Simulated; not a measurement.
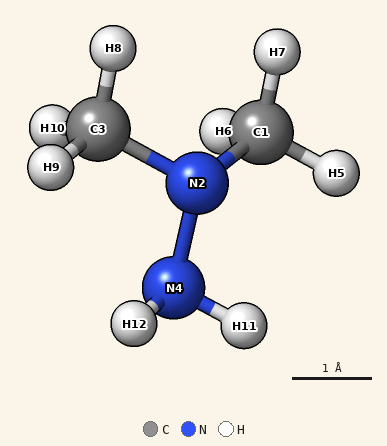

**Figure 1.** The structure (ball-and-stick view, seen at a tilt; atoms are numbered from 1 in the order of the input). Bond lengths as drawn: C–H 1.09 to 1.10 Å, C–N 1.44 Å, H–N 1.02 Å and N–N 1.45 Å.

**Run report: C$_{2}$H$_{8}$N$_{2}$, single-point calculation**

- system: C$_{2}$H$_{8}$N$_{2}$, multiplicity 3
- method: CCSD/6-31G*, UHF

The geometry is that of the parent species in another charge or spin state. The geometry comes from this level: PBE0-D4/def2-TZVP.

Input
```yaml
crystal:
  periodic: [false, false, false]
  atoms:
    - {symbol: C, position_ang: [-0.549700, 1.026070, -0.590450]}
    - {symbol: "N", position_ang: [0.254390, -0.153100, -0.366640]}
    - {symbol: C, position_ang: [0.946400, -0.058140, 0.898070]}
    - {symbol: N, position_ang: [-0.661470, -1.274130, -0.262710]}
    - {symbol: H, position_ang: [-1.058670, 0.950230, -1.555230]}
    - {symbol: H, position_ang: [-1.310520, 1.170400, 0.194300]}
    - {symbol: H, position_ang: [0.103620, 1.899360, -0.624140]}
    - {symbol: H, position_ang: [1.610560, 0.807290, 0.874430]}
    - {symbol: H, position_ang: [1.561150, -0.949160, 1.052020]}
    - {symbol: H, position_ang: [0.253000, 0.037910, 1.749780]}
    - {symbol: H, position_ang: [-1.081640, -1.360410, -1.185440]}
    - {symbol: H, position_ang: [-0.067120, -2.096310, -0.183980]}
basis:
  gaussian:
    orbitals: 6-31G_st_-spherical.json
magnetization:
  spin_polarized: true
  initial_magnetization: 2
correlation:
  method: ccsd
  frozen_orbitals: {C: 1, H: 0, "N": 1}
accuracy: high
scf:
  omitted_lower_state_checks: [cluster_reference, increment]
```

Hardware: 1 thread of Arm Neoverse V1, 24 GiB of memory available, shared host.

Run as:
```bash
dft run job.yaml --threads 1 --pin off --max-ram 3480MiB --events-out events.jsonl --progress --plain --runs-dir runs
```

The program's output
```
Functional definition: HF
  name "HF"
  exchange = exact_x
  correlation = 0
these checks for a lower state are left out or cut short: cluster_reference, increment
1860 factors; integrals over basis functions are off by at most 3.2e-9 eV
mean field evaluation 1: about -5139.3925 eV, gradient 2.0e1 eV
mean field evaluation 2: about -5139.3944 eV, gradient 2.0e1 eV
mean field evaluation 4: about -5141.9193 eV, gradient 4.2e0 eV
mean field evaluation 8: about -5142.2655 eV, gradient 6.3e-1 eV
mean field evaluation 16: about -5142.3562 eV, gradient 1.0e-2 eV
mean field evaluation 32: about -5142.1072 eV, gradient 1.9e0 eV
mean field -5142.35622033 eV, -188.9781054829 hartree, gradient 2.3e-8 eV, S^2 2.029518; 5 other end points of the search recorded, 0 dependent functions left out
4 core orbitals not correlated: weight in the atoms' cores, before any rotation towards them, 1.000 or more for the frozen orbitals, at most 0.000 for the correlated occupied ones
reference -5142.35622033 eV, -188.9781054829 hartree; 14, 12 occupied and 54, 56 virtual orbitals, 1860 factors
second order -15.99325923 eV of doubles, -0.00000000 eV of singles
cycle   1  -16.60313624 eV  change   -6.1e-1 eV  update   1.1e-1
cycle   2  -17.19505018 eV  change   -5.9e-1 eV  update   4.0e-2
cycle   3  -17.33784463 eV  change   -1.4e-1 eV  update   3.1e-2
cycle   4  -17.34802217 eV  change   -1.0e-2 eV  update   1.8e-2
cycle   5  -17.35548331 eV  change   -7.5e-3 eV  update   1.0e-2
cycle   6  -17.35747347 eV  change   -2.0e-3 eV  update   4.5e-3
cycle   7  -17.35863735 eV  change   -1.2e-3 eV  update   2.1e-3
cycle   8  -17.35965789 eV  change   -1.0e-3 eV  update   1.2e-3
cycle   9  -17.35947527 eV  change    1.8e-4 eV  update   7.9e-4
cycle  10  -17.35966534 eV  change   -1.9e-4 eV  update   5.9e-4
cycle  11  -17.35986166 eV  change   -2.0e-4 eV  update   4.5e-4
cycle  12  -17.35975637 eV  change    1.1e-4 eV  update   3.2e-4
cycle  13  -17.35973999 eV  change    1.6e-5 eV  update   1.6e-4
cycle  14  -17.35960171 eV  change    1.4e-4 eV  update   7.0e-5
cycle  15  -17.35961859 eV  change   -1.7e-5 eV  update   2.9e-5
cycle  16  -17.35962849 eV  change   -9.9e-6 eV  update   1.7e-5
cycle  17  -17.35962269 eV  change    5.8e-6 eV  update   8.3e-6
cycle  18  -17.35961388 eV  change    8.8e-6 eV  update   4.5e-6
cycle  19  -17.35960547 eV  change    8.4e-6 eV  update   2.3e-6
cycle  20  -17.35960487 eV  change    6.0e-7 eV  update   1.2e-6
cycle  21  -17.35960581 eV  change   -9.4e-7 eV  update   4.4e-7
cycle  22  -17.35960601 eV  change   -1.9e-7 eV  update   1.8e-7
cycle  23  -17.35960610 eV  change   -9.7e-8 eV  update   8.6e-8
cycle  24  -17.35960611 eV  change   -5.2e-9 eV  update   5.0e-8
cycle  25  -17.35960625 eV  change   -1.4e-7 eV  update   1.1e-7
cycle  26  -17.35960623 eV  change    1.8e-8 eV  update   3.2e-8
cycle  27  -17.35960624 eV  change   -8.0e-9 eV  update   1.3e-8
cycle  28  -17.35960623 eV  change    8.5e-9 eV  update   6.5e-9
cycle  29  -17.35960623 eV  change    1.9e-9 eV  update   3.3e-9
cycle  30  -17.35960623 eV  change   4.9e-10 eV  update   1.9e-9
Total energy: -5159.71582656 eV, -189.6160592449 hartree
Checks for a lower state left out: cluster_reference, increment
```

Results in brief

| quantity | value |
| --- | --- |
| outcome | converged |
| total energy | −189.616059 hartree |
| SCF energy | −188.978105 hartree |
| MP2 energy | −189.565847 hartree |
| CCSD energy | −189.616059 hartree |
| correlation energy | −0.637954 hartree |
| basis functions | 72 |
| T1 diagnostic | 0.032 |
| ⟨S²⟩ | 2.030 |
| SCF solution under orbital rotations | stable |
| wall time | 43 s |
| peak memory | 0.68 GiB |
